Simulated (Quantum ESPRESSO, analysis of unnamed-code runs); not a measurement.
# N_C in C (Fd-3m): configuration coordinates (+1/0) (Quantum ESPRESSO)

How strongly does a change of charge (+1/0) at N_C couple to the lattice of C (Fd-3m)? Model: a cell of 64 host atoms with 1 C taken out and 1 N put in.

Method: Quantum ESPRESSO plane-wave DFT, LDA-PW92, JTH 2.0 LDA potentials; two charge states of a defect supercell and the line between their minima, in Quantum ESPRESSO 7.5.

## (1) Starting point

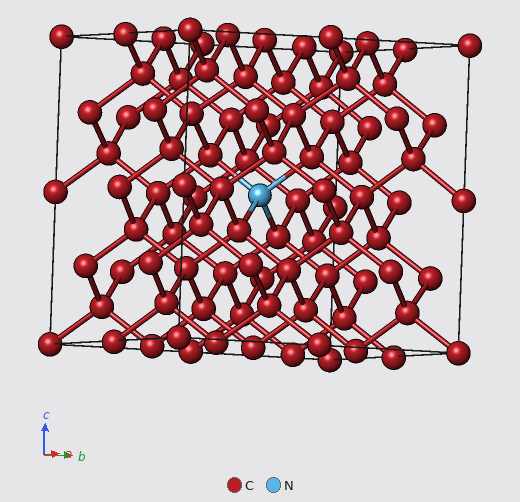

The starting structure, seen slightly off an axis (carbon red, nitrogen blue). Bonds to atoms that aren't drawn are left out. Some periodic images of atoms are drawn too.

The cell holds 64 atoms: 63 C and 1 N. Cell: a = 7.060 Å, b = 7.060 Å, c = 7.060 Å, α = 90.0°, β = 90.0°, γ = 90.0°. It derives from C. Nearest the centre at fractional (0.500, 0.500, 0.500): N57 at 0.01 Å, C61 at 1.53 Å, C16 at 1.54 Å, C23 at 1.54 Å, C38 at 1.54 Å, C58 at 2.49 Å, C12 at 2.49 Å, C60 at 2.49 Å. The cell carries charge +1.

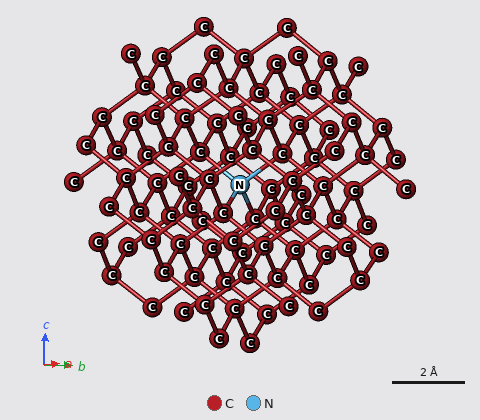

The atoms within 5 Å of the centre.

The host's cell was relaxed beforehand at this level; the supercell's shortest repeat is 7.1 Å, and it is sampled at the zone centre.

## (2) Relaxation at charge +1

Each charge is relaxed from slightly displaced atoms, without symmetry and at a held total moment; a net charge is offset by a uniform background.

Input file pw.in:

```
&CONTROL
  calculation = 'relax'
  prefix = 'pwscf'
  outdir = './tmp'
  pseudo_dir = './pseudo'
  tprnfor = .true.
  disk_io = 'low'
  nstep = 90
  forc_conv_thr = 0.00047
  etot_conv_thr = 0.0001
/
&SYSTEM
  ibrav = 0
  nat = 64
  ntyp = 2
  ecutwfc = 40
  ecutrho = 240
  nbnd = 136
  occupations = 'smearing'
  smearing = 'fd'
  degauss = 0.00073499
  tot_charge = 1
  nosym = .true.
/
&ELECTRONS
  conv_thr = 6d-08
  electron_maxstep = 100
  mixing_beta = 0.5
/
&IONS
  ion_dynamics = 'bfgs'
/
ATOMIC_SPECIES
C     12.0110 C.LDA_PW-JTH.UPF
N     14.0070 N.LDA_PW-JTH.UPF
CELL_PARAMETERS angstrom
   7.0600056622    0.0000000000    0.0000000000
   0.0000000000    7.0600056622    0.0000000000
   0.0000000000    0.0000000000    7.0600056622
ATOMIC_POSITIONS crystal
C      0.0000026136    0.0006347280   -0.0005824454
C     -0.0018921908    0.2490339864    0.2478931039
C      0.2501277838    0.0028474805    0.2489542363
C      0.2486817116    0.2510407401    0.0007582579
C      0.1252239678    0.1230230865    0.1249378503
C      0.1264772719    0.3721440224    0.3740277293
C      0.3709605782    0.1222601911    0.3710869684
C      0.3745005150    0.3723071272    0.1255763402
C      0.0003330403   -0.0003971617    0.4946527811
C     -0.0011445307    0.2498969527    0.7502407413
C      0.2467490059   -0.0010150557    0.7479209951
C      0.2482815087    0.2522540321    0.4982842761
C      0.1249309029    0.1268790138    0.6237600567
C      0.1247626731    0.3752346970    0.8751355136
C      0.3723971923    0.1251617709    0.8778870163
C      0.3717128681    0.3768258824    0.6252535848
C     -0.0013628963    0.5042501734    0.0016195307
C     -0.0025480622    0.7501583205    0.2512252602
C      0.2495989052    0.5014509413    0.2498586744
C      0.2514176637    0.7530563487   -0.0014355419
C      0.1254315973    0.6240156363    0.1252704001
C      0.1224776340    0.8737691902    0.3745831534
C      0.3769095534    0.6274331893    0.3721879744
C      0.3733116677    0.8763744396    0.1207668169
C     -0.0009840712    0.4997932999    0.5026707096
C      0.0014647380    0.7493047879    0.7492169074
C      0.2494684238    0.5032369579    0.7490905993
C      0.2493547872    0.7507491263    0.4997434058
C      0.1245808412    0.6226330037    0.6249755210
C      0.1240575477    0.8774776066    0.8763875807
C      0.3749487034    0.6264200719    0.8742778981
C      0.3772353942    0.8749885279    0.6262394799
C      0.4972573112    0.0007365718   -0.0035868331
C      0.4956756502    0.2493530950    0.2480879740
C      0.7503485538    0.0047693091    0.2482328842
C      0.7486743419    0.2504364103    0.0010474778
C      0.6246251999    0.1245624713    0.1264924838
C      0.6261046187    0.3728038067    0.3748317679
C      0.8750749720    0.1227595954    0.3755520656
C      0.8731771478    0.3770652959    0.1254095165
C      0.5001897445   -0.0012557250    0.4997479963
C      0.4957554999    0.2475961617    0.7507709055
C      0.7454775524    0.0017987419    0.7462901663
C      0.7516078001    0.2482036196    0.5016550789
C      0.6252782247    0.1217347726    0.6276539966
C      0.6280631147    0.3748601880    0.8744180254
C      0.8746603396    0.1229281483    0.8773341060
C      0.8738465478    0.3748912386    0.6233145274
C      0.4986698174    0.4972852887    0.0026708250
C      0.4996726187    0.7520522398    0.2500283100
C      0.7485246396    0.4993059101    0.2488097084
C      0.7500169103    0.7492026915   -0.0006372269
C      0.6220710193    0.6232857395    0.1285142838
C      0.6235738682    0.8727604258    0.3757166984
C      0.8779899527    0.6219107157    0.3745569653
C      0.8736571132    0.8712584602    0.1265614578
N      0.4999501900    0.5001517885    0.4984016058
C      0.5009662545    0.7488541850    0.7496963815
C      0.7476453401    0.4974162143    0.7528375300
C      0.7489225829    0.7506197170    0.4999282073
C      0.6240627234    0.6239207637    0.6263387013
C      0.6243586387    0.8746782361    0.8750472129
C      0.8774996616    0.6264458437    0.8758128894
C      0.8738026113    0.8720638082    0.6270174133
K_POINTS gamma
```

Command:

```
$ OMP_NUM_THREADS=1 mpirun -n 4 pw.x -in pw.in > pw.out
```

What it wrote:

```text
[shortened: banners, details of potentials and solvers, and blank lines are left out]
     file C.LDA_PW-JTH.UPF: wavefunction(s)  0S 2P 0P renormalized
     file N.LDA_PW-JTH.UPF: wavefunction(s)  0S 0P renormalized
     gamma-point specific algorithms are used
     bravais-lattice index     =            0
     lattice parameter (alat)  =      13.3415  a.u.
     unit-cell volume          =    2374.7164 (a.u.)^3
     number of atoms/cell      =           64
     number of atomic types    =            2
     number of electrons       =       256.00
     number of Kohn-Sham states=          136
     kinetic-energy cutoff     =      40.0000  Ry
     charge density cutoff     =     240.0000  Ry
     scf convergence threshold =      6.0E-08
     mixing beta               =       0.5000
     number of iterations used =            8  plain     mixing
     energy convergence thresh.=      1.0E-04
     force convergence thresh. =      4.7E-04
     Exchange-correlation= SLA PW NOGX NOGC
                           (   1   4   0   0   0   0   0)
     nstep                     =           90
     crystal axes: (cart. coord. in units of alat)
               a(1) = (   1.000000   0.000000   0.000000 )
               a(2) = (   0.000000   1.000000   0.000000 )
               a(3) = (   0.000000   0.000000   1.000000 )
     PseudoPot. # 1 for C  read from file:
     C.LDA_PW-JTH.UPF
     Pseudo is Projector augmented-wave + core cor, Zval =  4.0
     Shape of augmentation charge: SINC**2
     PseudoPot. # 2 for N  read from file:
     N.LDA_PW-JTH.UPF
     Pseudo is Projector augmented-wave + core cor, Zval =  5.0
     Shape of augmentation charge: SINC**2
     atomic species   valence    mass     pseudopotential
     C                 4.00    12.01100     C ( 1.00)
     N                 5.00    14.00700     N ( 1.00)
     No symmetry found
     site n.     atom                  positions (alat units)
         1        C      tau(   1) = (   0.0000026   0.0006347  -0.0005824  )
         2        C      tau(   2) = (  -0.0018922   0.2490340   0.2478931  )
[...]
number of k points=     1  Fermi-Dirac smearing, width (Ry)=  0.0007
                       cart. coord. in units 2pi/alat
        k(    1) = (   0.0000000   0.0000000   0.0000000), wk =   2.0000000
     Dense  grid:    74623 G-vectors     FFT dimensions: (  72,  72,  72)
     Smooth grid:    40495 G-vectors     FFT dimensions: (  54,  54,  54)
     Check: negative core charge=   -0.000059
     starting charge     256.9978, renormalised to     256.0000
     Checking if some PAW data can be deallocated...
     Self-consistent Calculation
     iteration #  1     ecut=    40.00 Ry     beta= 0.50
     total energy              =   -1150.48999264 Ry
     estimated scf accuracy    <       4.59262692 Ry
     iteration #  2     ecut=    40.00 Ry     beta= 0.50
[...]
total energy              =   -1150.74784401 Ry
     estimated scf accuracy    <       0.00000008 Ry
     iteration # 10     ecut=    40.00 Ry     beta= 0.50
[...]
k = 0.0000 0.0000 0.0000 (  5066 PWs)   bands (ev):
    -8.6818  -7.1718  -5.7876  -5.7518  -5.7181  -5.6696  -5.6286  -4.5574
    -3.6521  -3.6234  -3.5891  -3.5012  -3.4752  -3.4510  -3.4384  -3.4206
[...]
the Fermi energy is    15.0739 ev
!    total energy              =   -1150.74784401 Ry
[...]
estimated scf accuracy    <       0.00000002 Ry
[...]
convergence has been achieved in  10 iterations
     Forces acting on atoms (cartesian axes, Ry/au):
     atom    1 type  1   force =    -0.00964623   -0.03363142    0.02031110
     atom    2 type  1   force =     0.02027383    0.00840453    0.02194101
[...]
Total force =     0.388600     Total SCF correction =     0.000272
[...]
number of scf cycles    =   1
     number of bfgs steps    =   0
     energy             new  =   -1150.7478440069 Ry
     new trust radius        =       0.1157408311 bohr
[...]
ATOMIC_POSITIONS (crystal)
C               -0.0007204120       -0.0018860889        0.0009399575
C               -0.0003725815        0.2496639416        0.2495376750
[...]
Self-consistent Calculation
[...]
k = 0.0000 0.0000 0.0000 (  5066 PWs)   bands (ev):
[...]
the Fermi energy is    15.1454 ev
!    total energy              =   -1150.80589195 Ry
[...]
convergence has been achieved in   7 iterations
     Forces acting on atoms (cartesian axes, Ry/au):
[...]
Total force =     0.037370     Total SCF correction =     0.000097
[...]
number of scf cycles    =   3
     number of bfgs steps    =   2
     energy             old  =   -1150.7946419773 Ry
     energy             new  =   -1150.8058919512 Ry
     CASE: energy            _new < energy            _old
     new trust radius        =       0.0108077750 bohr
[...]
ATOMIC_POSITIONS (crystal)
[...]
Self-consistent Calculation
[...]
k = 0.0000 0.0000 0.0000 (  5066 PWs)   bands (ev):
[...]
the Fermi energy is    15.1510 ev
!    total energy              =   -1150.80713747 Ry
[...]
convergence has been achieved in   6 iterations
     Forces acting on atoms (cartesian axes, Ry/au):
[...]
Total force =     0.011054     Total SCF correction =     0.000102
[...]
number of scf cycles    =   5
     number of bfgs steps    =   4
     energy             old  =   -1150.8067322789 Ry
     energy             new  =   -1150.8071374702 Ry
     CASE: energy            _new < energy            _old
     new trust radius        =       0.0059343647 bohr
[...]
ATOMIC_POSITIONS (crystal)
[...]
Self-consistent Calculation
[...]
k = 0.0000 0.0000 0.0000 (  5066 PWs)   bands (ev):
[...]
the Fermi energy is    15.1499 ev
!    total energy              =   -1150.80727805 Ry
[...]
convergence has been achieved in   6 iterations
     Forces acting on atoms (cartesian axes, Ry/au):
[...]
Total force =     0.002405     Total SCF correction =     0.000018
[...]
number of scf cycles    =   7
     number of bfgs steps    =   6
     energy             old  =   -1150.8072595900 Ry
     energy             new  =   -1150.8072780508 Ry
     CASE: energy            _new < energy            _old
     new trust radius        =       0.0012082986 bohr
[...]
ATOMIC_POSITIONS (crystal)
[...]
Self-consistent Calculation
[...]
End of self-consistent calculation
          k = 0.0000 0.0000 0.0000 (  5066 PWs)   bands (ev):
    -8.6959  -7.1573  -5.7485  -5.7484  -5.7481  -5.6303  -5.6301  -4.5551
    -3.6171  -3.6171  -3.6168  -3.4670  -3.4669  -3.4667  -3.4038  -3.4036
[...]
the Fermi energy is    15.1497 ev
!    total energy              =   -1150.80728282 Ry
     total all-electron energy =     -1150.807283 Ry
[...]
smearing contrib. (-TS)   =       0.00000000 Ry
     internal energy E=F+TS    =   -1150.80728282 Ry
     The total energy is F=E-TS. E is the sum of the following terms:
     one-electron contribution =     278.40376830 Ry
     hartree contribution      =      62.90768819 Ry
     xc contribution           =    -290.77759751 Ry
     ewald contribution        =    -833.61522126 Ry
     one-center paw contrib.   =    -367.72592054 Ry
     convergence has been achieved in   6 iterations
     Forces acting on atoms (cartesian axes, Ry/au):
     atom    1 type  1   force =    -0.00004664   -0.00012782   -0.00003118
     atom    2 type  1   force =     0.00002514    0.00003266   -0.00003554
[...]
Total force =     0.000876     Total SCF correction =     0.000018
     Energy error            =      4.8E-06 Ry
     Gradient error          =      2.1E-04 Ry/Bohr
     bfgs converged in   8 scf cycles and   7 bfgs steps
     (criteria: energy <  1.0E-04 Ry, force <  4.7E-04 Ry/Bohr)
     End of BFGS Geometry Optimization
     Final energy             =   -1150.8072828209 Ry
Begin final coordinates
ATOMIC_POSITIONS (crystal)
C               -0.0007031581       -0.0001716298       -0.0001370382
C               -0.0007632339        0.2497170902        0.2497772274
[...]
End final coordinates
   JOB DONE.
```

Run time: 41 s. Hardware: 4 MPI ranks of Arm Neoverse V2, shared host; peak memory 0.39 GiB; 2.8 min of CPU time.

The steps of the relaxation:

```
step  energy less that of the first step (eV)
   0                                   0.0000
   1                                  -0.6367
   2                                  -0.7898
   3                                  -0.8012
   4                                  -0.8067
   5                                  -0.8084
   6                                  -0.8086
   7                                  -0.8087
```

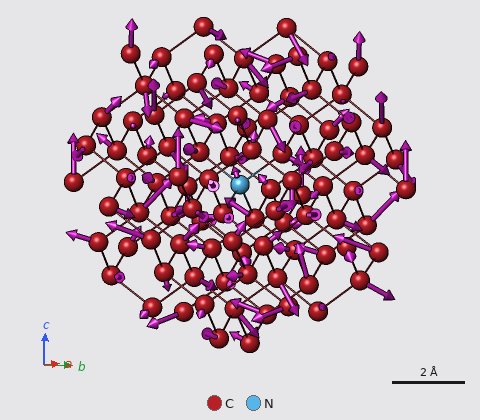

Displacements in the relaxation near the centre, exaggerated; the longest in the cell stands for 0.04 Å.

The atoms that moved most (Å):

```
atom      dx      dy      dz  length
 C43   0.027  -0.014   0.026   0.040
  C7   0.023   0.016   0.026   0.039
 C42   0.032   0.018  -0.008   0.038
  C9  -0.007   0.002   0.037   0.038
 C35  -0.007  -0.035   0.011   0.037
 C17   0.005  -0.032  -0.013   0.034
 C53   0.016   0.011  -0.028   0.034
 C24   0.004  -0.012   0.030   0.033
```

Levels next to the filling edge at the end (bands from 1, the run's own zero):

```
spin  band  energy (eV)  filled by count
both   124       10.910              yes
both   125       10.910              yes
both   126       13.643              yes
both   127       13.643              yes
both   128       13.643              yes
both   129       17.207               no
both   130       17.898               no
both   131       17.898               no
both   132       17.898               no
both   133       18.183               no
```

From the first step to the last the energy fell by 0.809 eV, and the largest move was 0.040 Å (C43).

[end of part 1 of 2]

[Logs are printed without paths, hosts, clocks, repeated set-up lines and the standing remarks that a program may print on its own settings, such as how far it seeks lower states.]

[Hosts, paths, dates, database ids (printed as entryN), source tags and the programs' standing remarks are cut or masked in the printed files.]
